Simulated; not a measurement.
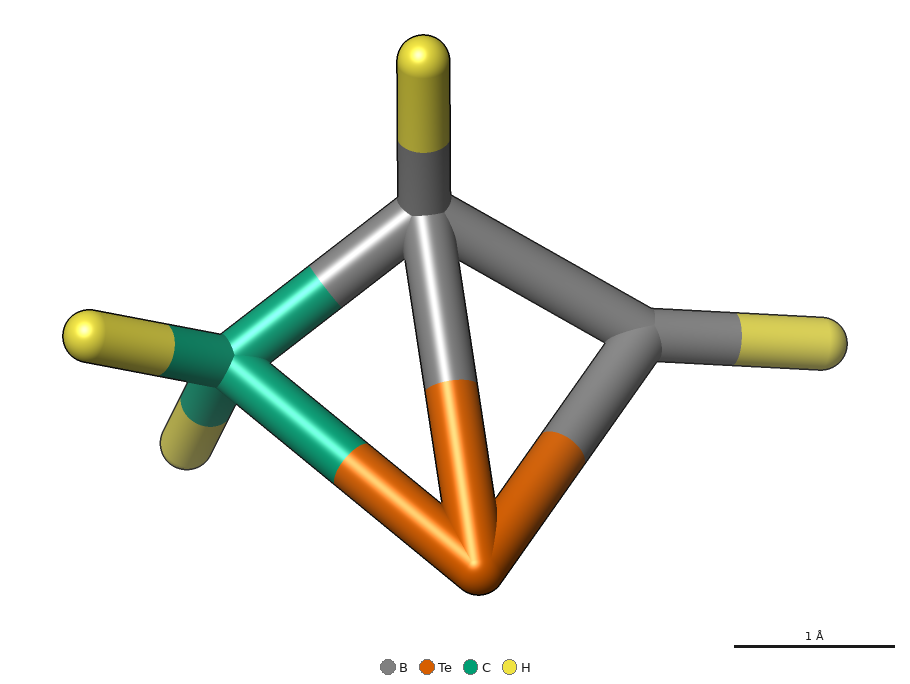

Starting geometry of the run.

The calculation was set up as follows.

```yaml
crystal:
  periodic: [false, false, false]
  atoms:
    - {symbol: B, position_ang: [-0.578706, 0.402565, -0.284825]}
    - {symbol: B, position_ang: [0.540981, 1.314000, 0.488699]}
    - {symbol: Te, position_ang: [0.712637, -0.617656, 1.465026]}
    - {symbol: C, position_ang: [-0.033640, -1.029734, -0.574048]}
    - {symbol: H, position_ang: [-1.758673, 0.584097, -0.162737]}
    - {symbol: H, position_ang: [1.048913, 2.334318, 0.811161]}
    - {symbol: H, position_ang: [0.876499, -1.171598, -1.146228]}
    - {symbol: H, position_ang: [-0.715909, -1.873291, -0.652949]}
basis:
  gaussian: {orbitals: def2-SVP}
hamiltonian: {xc: {name: revPBE}, dispersion: d3bj}
md: {timestep: 1 fs, n_steps: 30, ensemble: nvt_langevin, temperature: 300, initial_velocities: maxwell_boltzmann, friction: 0.01, seed: 109}
```

Command:

```sh
dft run in.yaml --threads 2 --pin off --events-out ev --progress --plain --max-ram 4352MiB
```

What the program printed (its end):

```
mean field -9745.63200275 eV, -358.1453702744 hartree, gradient 1.2e-5 eV, S^2 0.000000; 1 other end points of the search recorded, 0 dependent functions left out
the calculation of the forces begins
reference -9745.63204339 eV, -358.1453717678 hartree; 22, 22 occupied and 66, 66 virtual orbitals, 1018 factors
md step    30: t =    30.00 fs  T =   201.1 K  F+E_penalty+E_count = -9746.09883875 eV  E_kin = 0.207908 eV  (28 SCF iters, 3 dispersion substeps)
Total energy: -9746.09887939 eV, -358.1625276743 hartree
Atom 0 at    -0.546502     0.462516    -0.317886 Å, force     1.408357    -0.231377     0.216516 eV/Å
Atom 1 at     0.607063     1.349699     0.518335 Å, force    -0.029256    -0.588877    -0.147653 eV/Å
Atom 2 at     0.691184    -0.635550     1.476639 Å, force     0.033008    -0.253910    -0.010127 eV/Å
Atom 3 at    -0.048884    -1.017474    -0.636498 Å, force     0.410293     0.696476    -0.243201 eV/Å
Atom 4 at    -1.650785     0.756144    -0.087194 Å, force    -1.458159     0.164302     0.020489 eV/Å
Atom 5 at     1.214407     2.253590     1.023346 Å, force    -0.072135     0.326702    -0.126655 eV/Å
Atom 6 at     0.902350    -1.043147    -1.213202 Å, force    -0.260491    -0.328230     0.194867 eV/Å
Atom 7 at    -0.690314    -1.908959    -0.788989 Å, force    -0.031616     0.214915     0.095763 eV/Å
Dipole moment:     0.152838    -0.200072     0.063613 e Å
```

The run converged.

Timing: the calculation behind this (8 atoms in its input) took 38 s of wall time on 2 threads of Arm Neoverse V2. The host was shared, so the time is rough. The program was a development build.
